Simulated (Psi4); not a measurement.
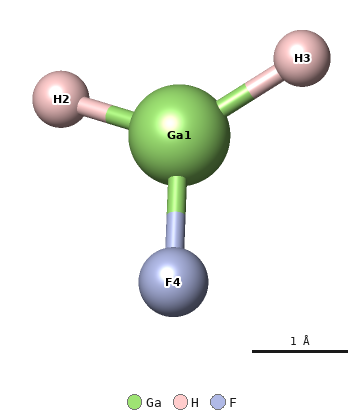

Figure 1. The structure as given in the input (ball-and-stick view, seen at a tilt; atoms are numbered from 1 in the order of the input). Sticks mark near contacts. Bond lengths as drawn: F–Ga 1.73 Å and Ga–H 1.54 Å.

## Optimise calculation, with input and output: GaH2F

GaH2F, computed with SVWN-RPA/STO-3G, RKS (Psi4 1.11).

The run did not end well. The geometry comes from this level: GFN2-xTB.

### Input (input.in)
```
memory 1600 mb

molecule {
  0 1
  Ga     0.051230     0.085260     0.000790
  H      1.586900    -0.059960     0.013870
  H     -0.797470     1.373580    -0.018980
  F     -0.840670    -1.398880     0.004310
}

set basis STO-3G
set geom_maxiter 60

optimize('svwn')
```

Run on 1 thread of Intel Xeon (Sapphire Rapids), 64 GiB of memory available, shared host.

Launched with:
```bash
psi4 -n 1 input.in input.out
```

### Log
```
Psi4 1.11 release

gradient() will perform analytic gradient computation.

   => Loading Basis Set <=

    Name: STO-3G
    Role: ORBITAL
    Keyword: BASIS

         ---------------------------------------------------------
                                   SCF
                              RKS Reference
                        1 Threads,   1525 MiB Core
         ---------------------------------------------------------

  ==> Geometry <==

    Molecular point group: c1
    Full point group: C1

    Geometry (in Angstrom), charge = 0, multiplicity = 1:

       Center              X                  Y                   Z               Mass
    ------------   -----------------  -----------------  -----------------  -----------------
         GA           0.180702664775     0.300693323507    -0.000668582157    68.925573500000
         H            1.716372664775     0.155473323507     0.012411417843     1.007825032230
         H           -0.667997335225     1.589013323507    -0.020438582157     1.007825032230
         F           -0.711197335225    -1.183446676493     0.002851417843    18.998403162730

  Running in c1 symmetry.

  Rotational constants: A =      4.32140  B =      0.36030  C =      0.33257 [cm^-1]
  Rotational constants: A = 129552.35482  B =  10801.50923  C =   9970.23756 [MHz]
  Nuclear repulsion =  110.158828852668748

  Charge       = 0
  Multiplicity = 1
  Electrons    = 42
  Nalpha       = 21
  Nbeta        = 21

  ==> Algorithm <==

  SCF Algorithm Type is DF.
  DIIS enabled.
  MOM disabled.
  Fractional occupation disabled.
  Guess Type is SAD.
  Energy threshold   = 1.00e-08
  Density threshold  = 1.00e-08
  Integral threshold = 1.00e-12

  ==> Primary Basis <==

  Basis Set: STO-3G
    Blend: STO-3G
    Number of shells: 13
    Number of basis functions: 25
    Number of Cartesian functions: 26
    Spherical Harmonics?: true
    Max angular momentum: 2

  ==> DFT Potential <==

   => LibXC <=

    Version 7.1.2

   => Composite Functional: SVWN <=

    Slater exchange
    Vosko, Wilk & Nusair (VWN5_RPA)

    Deriv               =              1
    GGA                 =          FALSE
    Meta                =          FALSE

    Exchange Hybrid     =          FALSE
    MP2 Hybrid          =          FALSE

   => Exchange Functionals <=

    1.0000         XC_LDA_X

   => Correlation Functionals <=

    1.0000   XC_LDA_C_VWN_RPA

   => LibXC Density Thresholds  <==

    XC_LDA_C_VWN_RPA:  1.00E-15
    XC_LDA_X:  1.00E-15

   => Molecular Quadrature <=

    Radial Scheme          =       TREUTLER
    Pruning Scheme         =           NONE
    Nuclear Scheme         =       TREUTLER

    Blocking Scheme        =         OCTREE
    BS radius alpha        =              1
    Pruning alpha          =              1
    Radial Points          =             75
    Spherical Points       =            302
    Total Points           =          85964
    Total Blocks           =            702
    Max Points             =            256
    Max Functions          =             25
    Weights Tolerance      =       1.00E-15

   => Loading Basis Set <=

    Name: (STO-3G AUX)
    Role: JKFIT
    Keyword: DF_BASIS_SCF

  ==> Integral Setup <==

  DFHelper Memory: AOs need 0.003 GiB; user supplied 1.106 GiB.
  SCF_SUBTYPE=INCORE selected. In-core MEM_DF algorithm will be used.
  Using in-core AOs.

  ==> MemDFJK: Density-Fitted J/K Matrices <==

    J tasked:                   Yes
    K tasked:                    No
    wK tasked:                   No
    Memory [MiB]:              1132
    Algorithm:                 Core
    Schwarz Cutoff:           1E-12
    Mask sparsity (%):       1.6000
    Fitting Condition:        1E-10

   => Auxiliary Basis Set <=

  Basis Set: (STO-3G AUX)
    Blend: DEF2-UNIVERSAL-JKFIT
    Number of shells: 97
    Number of basis functions: 379
    Number of Cartesian functions: 504
    Spherical Harmonics?: true
    Max angular momentum: 5

  Cached 100.0% of DFT collocation blocks in 0.012 [GiB].

  Minimum eigenvalue in the overlap matrix is 3.0720445492E-01.
  Reciprocal condition number of the overlap matrix is 1.7533263791E-01.
    Using symmetric orthogonalization.

  ==> Pre-Iterations <==

  SCF Guess: Superposition of Atomic Densities via on-the-fly atomic UHF (no occupation information).

   -------------------------
    Irrep   Nso     Nmo
   -------------------------
     A         25      25
   -------------------------
    Total      25      25
   -------------------------

  ==> Iterations <==

                           Total Energy        Delta E     RMS |[F,P]|

   @DF-RKS iter SAD: -1996.92911119820837   -1.99693e+03   0.00000e+00
   @DF-RKS iter   1: -1997.05107691867693   -1.21966e-01   5.68602e-02 DIIS/ADIIS
   @DF-RKS iter   2: -1975.18053697920504    2.18705e+01   8.07670e-02 DIIS/ADIIS
   @DF-RKS iter   3: -1998.07168903464049   -2.28912e+01   2.62529e-02 DIIS/ADIIS
   @DF-RKS iter   4: -1997.45667483969169    6.15014e-01   5.66017e-02 DIIS/ADIIS
   @DF-RKS iter   5: -1998.54846713669531   -1.09179e+00   2.45161e-02 DIIS/ADIIS
   @DF-RKS iter   6: -1998.60358111731648   -5.51140e-02   1.80600e-02 DIIS/ADIIS
   @DF-RKS iter   7: -1998.55048837239679    5.30927e-02   2.05427e-02 DIIS/ADIIS
   @DF-RKS iter   8: -1998.72775871324166   -1.77270e-01   9.72424e-03 DIIS/ADIIS
   @DF-RKS iter   9: -1998.74843030297984   -2.06716e-02   8.75761e-03 DIIS/ADIIS
[... 81 lines of further cycles ...]
   @DF-RKS iter  91: -1997.68460456853336    1.10729e+00   3.97948e-02 DIIS/ADIIS
   @DF-RKS iter  92: -1997.80971739278471   -1.25113e-01   3.93112e-02 DIIS/ADIIS
   @DF-RKS iter  93: -1997.78554004878470    2.41773e-02   3.93963e-02 DIIS/ADIIS
   @DF-RKS iter  94: -1997.78360349296395    1.93656e-03   4.00950e-02 DIIS/ADIIS
   @DF-RKS iter  95: -1997.83659135661810   -5.29879e-02   3.96519e-02 DIIS/ADIIS
   @DF-RKS iter  96: -1997.89382761798379   -5.72363e-02   4.03331e-02 DIIS/ADIIS
   @DF-RKS iter  97: -1997.96757517101059   -7.37476e-02   3.98527e-02 DIIS/ADIIS
   @DF-RKS iter  98: -1997.97917380575791   -1.15986e-02   3.97065e-02 DIIS/ADIIS
   @DF-RKS iter  99: -1997.95066055750863    2.85132e-02   3.98851e-02 DIIS/ADIIS
   @DF-RKS iter 100: -1997.74056502509552    2.10096e-01   4.18696e-02 DIIS/ADIIS

PsiException: Could not converge SCF iterations in 100 iterations.

  Failed to converge.

psi4.driver.p4util.exceptions.SCFConvergenceError: Could not converge SCF iterations in 100 iterations.

Printing out the relevant lines from the Psithon --> Python processed input file:
      F     -0.840670    -1.398880     0.004310
    """)
    core.IO.set_default_namespace("")
    core.set_global_option("BASIS", "STO-3G")
    core.set_global_option("GEOM_MAXITER", 60)
--> optimize('svwn')

!-------------------------------------------------------!
!                                                       !
!  Could not converge SCF iterations in 100 iterations. !
!                                                       !
!-------------------------------------------------------!

    Psi4 run time: 0:00:06.37
```

### Outcome

```tsv
quantity	value
outcome	not converged
wall time	8.1 s
peak memory	0.23 GiB
```

The run did not converge: “Could not converge SCF iterations in 100 iterations.” Its last values aren't those of a finished run.
